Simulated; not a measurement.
# GaAs: what the fields show

Input file:

```
crystal:
  lattice:
    - [0.0, 2.8265, 2.8265]
    - [2.8265, 0.0, 2.8265]
    - [2.8265, 2.8265, 0.0]
  atoms:
    - { symbol: Ga, position: [0.0, 0.0, 0.0] }
    - { symbol: As, position: [0.25, 0.25, 0.25] }
scf:
  occupations: { method: gaussian, width: 0.01 }
  n_extra_bands: 8
output:
  eigenvalues: true
  eigenstates:
    kpoints:
      - [0, 0, 0]
      - [0.5, 0.5, 0.5]
      - [0.5, 0.5, 0]
      - [0.01, 0.01, 0]
      - [0.02, 0.02, 0]
    e_range: [-5, 5]
  write_density: true
  write_potential: true
  elf: true
  volumetric_format: npy
hamiltonian:
  xc: lda
  pseudopotentials: { kind: paw_fr }
kpoints:
  mp_grid: { grid: [8, 8, 8] }
magnetization:
  noncollinear: true
  spin_orbit: true
```

Run with:

```sh
dft run input.yaml --threads 4 --pin off --max-ram 8192MiB --backend cpu --events-out ev --progress --plain --runs-dir out
```

Below, planes, directions and counts refer to the conventional cell (a = 5.65 Å, b = 5.65 Å, c = 5.65 Å, α = 90.00°, β = 90.00°, γ = 90.00°).

Space group F-43m; a generated structure, not necessarily the stable one.

These are results of DFT LDA, spin-orbit coupling, plane waves, PAW, not measurements.

The density is the valence pseudo-density of a PAW calculation; it isn't the true density close to the nuclei.

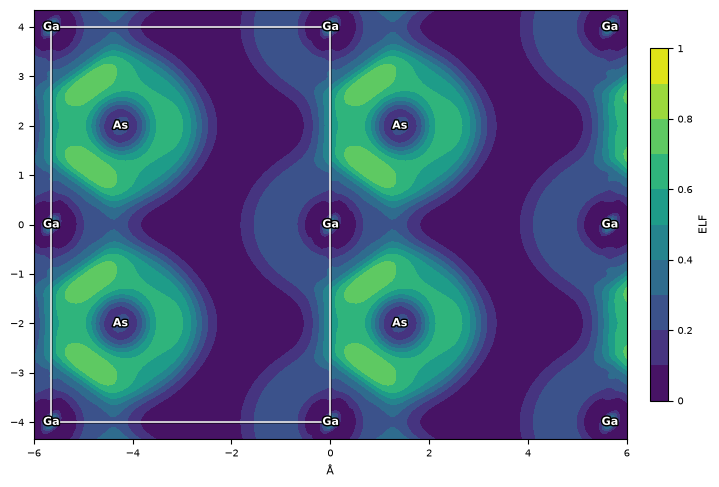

Figure 1. Electron localisation function on the (110) plane of the conventional cell.

Describe what can be read from this map.

- The section cuts through Ga and As sites.
- Ga–As (2.45 Å): the ELF peaks at about 0.80 between the atoms, as expected for a covalent bond.
- The features right at Ga lie inside the PAW spheres, where the map follows smoothed inner orbitals and isn't to be read closely.

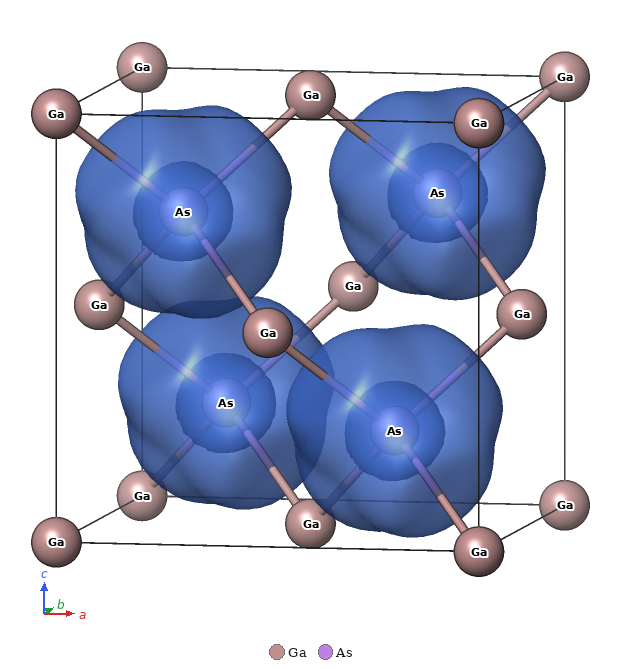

Figure 2. Isosurface of the ELF at 0.55 (blue), seen slightly off an axis. Core shells and regions of very low density are left out. Sticks mark near contacts.

Where are the electrons localised?

At this value the surface marks out four regions on As in which the atom's valence shell and bonds are merged, counted in one cell of 8 atoms. Any copies at cell faces, edges or corners count once.

The LDA single point with spin-orbit coupling behind this (2 atoms in its input) took 3.5 s of wall time on 4 threads of Intel Xeon Platinum 8488C (Sapphire Rapids), with a peak memory of 0.57 GiB. The host was shared, so the time is rough. The program was a development build.
